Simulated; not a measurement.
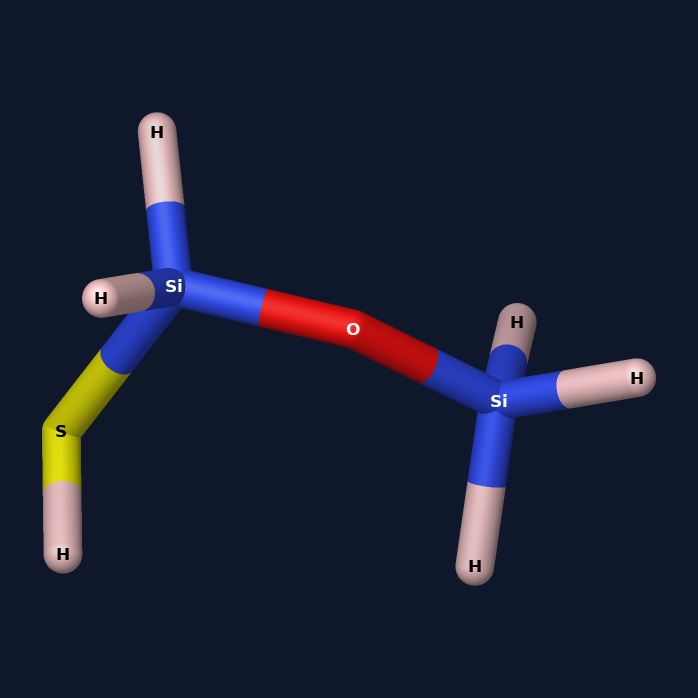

Source: calculation with the program.

The picture shows a molecular structure as a stick model. Every bond is drawn as one stick, whatever its order.

Q: Give the formula.

A: H6OSSi2, 10 atoms: 6 hydrogen, 1 oxygen, 1 sulfur and 2 silicon.

Q: How many sets of symmetry-equivalent atoms are there?

A: 10: 1 Si, 1 S, 1 O, 1 Si, 1 H, 1 H, 1 H, 1 H, 1 H, 1 H.

Q: Count the bonded pairs by element.

A: 5 Si–H, 2 O–Si, 1 S–Si, 1 S–H. Sticks follow a distance rule.

A run of the PBE0-D4/def2-TZVP relaxation behind this (10 atoms in its input) took 9 s (wall time) on 4 threads of Arm Neoverse V2. The host was shared with other jobs. The program was a development build.
